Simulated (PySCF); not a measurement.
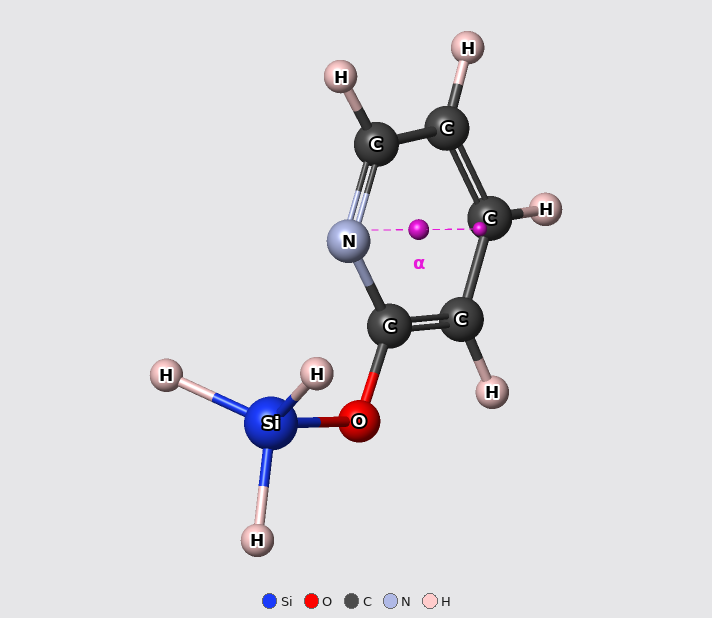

The small points mark where nucleus-independent chemical shifts (NICS) were computed: at the centre of each lettered ring and 1 Å above and below it. Computed geometry: PBE0-D3(BJ)/def2-SVP optimisation. No frequency run is at hand to confirm it as a minimum. Level of theory: GIAO WP04/pcSseg-1 NMR shielding, non-relativistic, gas phase (PySCF 2.14.0).

Give NICS(0), NICS(1) and the out-of-plane component NICS(1)zz for each ring (means of the two sides).

| ring | members | NICS(0) | NICS(1) | NICS(1)zz |
| --- | --- | --- | --- | --- |
| α | C5N | −8.0 | −10.0 | −24.7 |

Values in ppm.

What do the values say about the ring currents?

Ring α: diatropic, as in an aromatic ring. NICS is one index among several.

Cost: the WP04/pcSseg-1 NMR shielding run behind this (15 atoms in its input) took 16 s (wall time) on one thread (processor not recorded).
